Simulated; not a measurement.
# BClH4OSi: what the fields show

Input

```
crystal:
  periodic: [false, false, false]
  atoms:
    - { symbol: Si, position_ang: [-0.2706, 0.9917, -0.318] }
    - { symbol: O, position_ang: [-0.5292, -0.626, -0.7339] }
    - { symbol: B, position_ang: [0.1153, -1.3716, 0.3128] }
    - { symbol: Cl, position_ang: [1.9653, -1.9243, 0.097] }
    - { symbol: H, position_ang: [-0.9762, 1.858, -1.3676] }
    - { symbol: H, position_ang: [-0.932, 1.339, 0.9764] }
    - { symbol: H, position_ang: [1.1394, 1.3808, -0.2951] }
    - { symbol: H, position_ang: [-0.4199, -1.7047, 1.2727] }
basis:
  gaussian: { orbitals: def2-SVP }
hamiltonian:
  xc: cam_b3lyp
relax:
  f_tol: 0.02
  max_steps: 50
output:
  orbitals: {}
```

Launched as:

```sh
dft run input.yaml --threads 2 --pin off --max-ram 3072MiB --backend cpu --events-out ev --progress --plain --runs-dir out
```

The fields are those of the run's last geometry, not of the input's.

Computed with RKS CAM-B3LYP/def2-SVP.

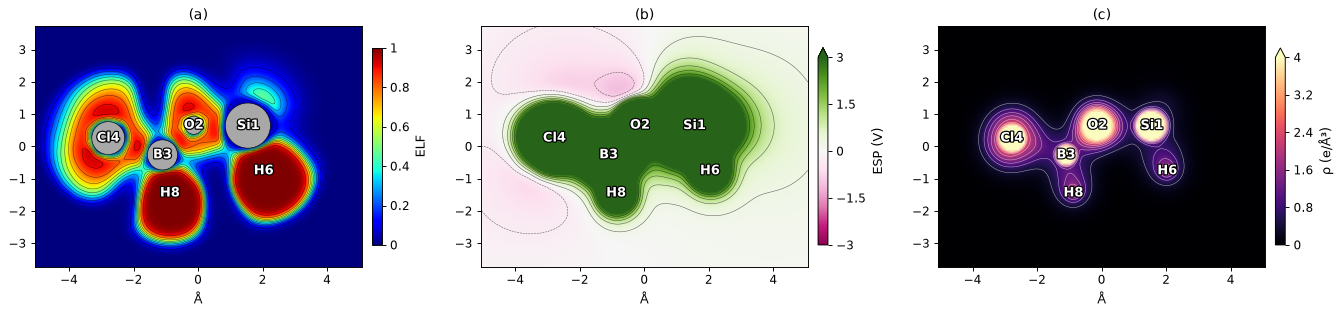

Figure 1. (a) electron localisation function; (b) electrostatic potential; (c) total electron density on the plane of atoms O2, B3 and Cl4. Grey discs cover the atomic cores in the ELF map.

Question: Describe what can be read from this map.

Answer:
- The section cuts through Si, O, B, Cl and H sites.
- B–O (1.34 Å): ρ is about 2.2 e/Å³ halfway; the ELF peaks at about 0.90 between the atoms; a short, strongly polar bond.
- Si–O (1.68 Å): the density is about 1 e/Å³ at the midpoint; the ELF peaks at about 0.90 between the atoms; a polar covalent bond.
- B–Cl (1.76 Å): ρ at the midpoint is about 1.3 e/Å³; the ELF peaks at about 0.90 between the atoms (a polar covalent bond).
- B–H (1.21 Å): the density is about 1.2 e/Å³ at the midpoint; the ELF climbs to about 1 towards the hydrogen, as it does in any bond to H; a covalent bond by its length.
- Si–H (1.49 Å): ρ at the midpoint is about 0.79 e/Å³; the ELF climbs to about 1 towards the hydrogen.
- The ELF also peaks beside Cl4 and O2, away from the bonds: lone-pair regions.
- In this plane, outside the dense part of the molecule, the potential is most negative (−1.1 V) near O2.

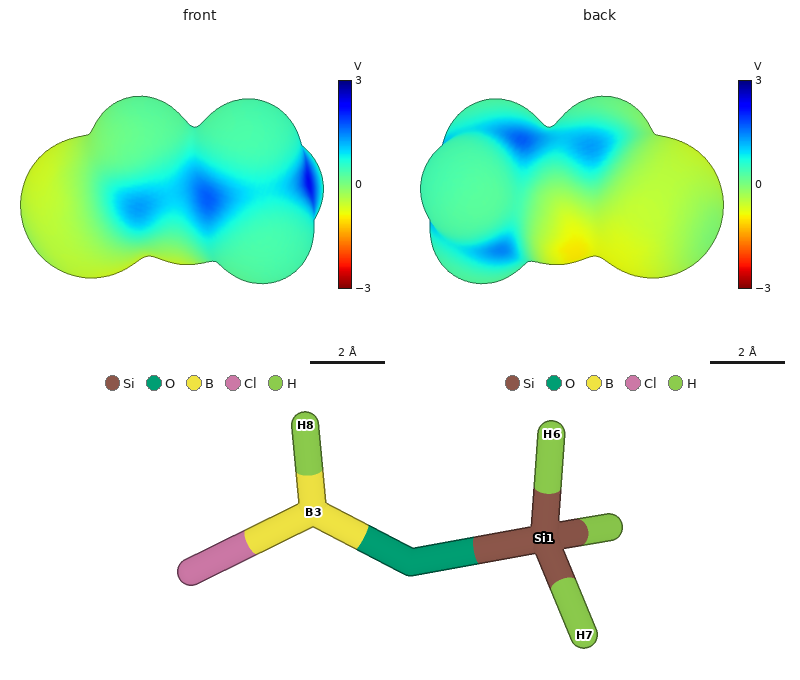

Figure 2. The electrostatic potential painted on the density surface at 0.002 e/bohr³, seen from the front and from behind; the colour scale runs from red (negative) to blue (positive). The bare structure is drawn below in the same view.

Question: Describe the electrostatic potential map.

Answer: The most negative region (about −0.9 V) lies over O2, the most positive (about +2.0 V) over Si1.

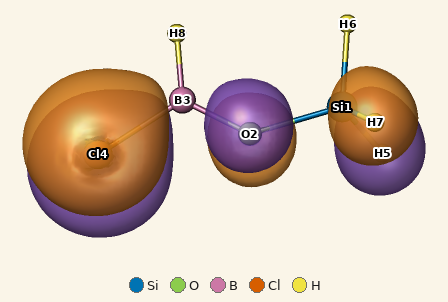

Figure 3. The HOMO−1 at ±0.08 Å⁻³ᐟ² (orange and purple are the two phases), seen at a tilt.

Question: What is the character of this orbital?

Answer: Its weight (Hirshfeld) is mainly on Cl4 (about 65 %) and O2 (about 15 %). Its energy is −10.37 eV.

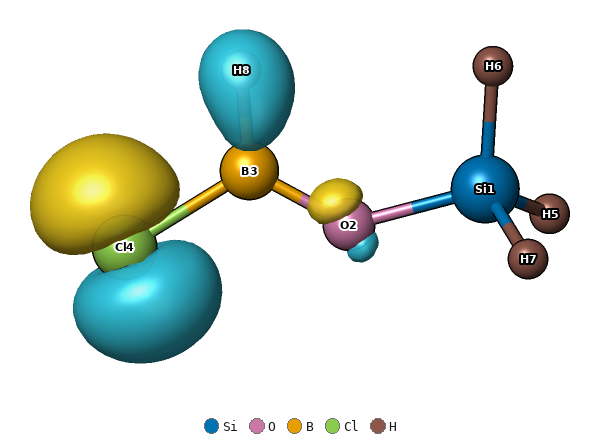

Figure 4. The HOMO at ±0.2 Å⁻³ᐟ² (yellow and cyan are the two phases), seen at an oblique angle.

Question: Describe this orbital and give its energy.

Answer: It lies mainly on Cl4 (about 75 %), B3 (about 10 %) and H8 (about 10 %); largely a lone pair of Cl4. Its energy is −9.99 eV.

Timing: the CAM-B3LYP/def2-SVP relaxation behind this (8 atoms in its input) needed 57 s of wall time on 2 threads of Intel Xeon Platinum 8259CL (Skylake/Cascade Lake), with a peak memory of 0.21 GiB. The host was shared, and the program was a development build.
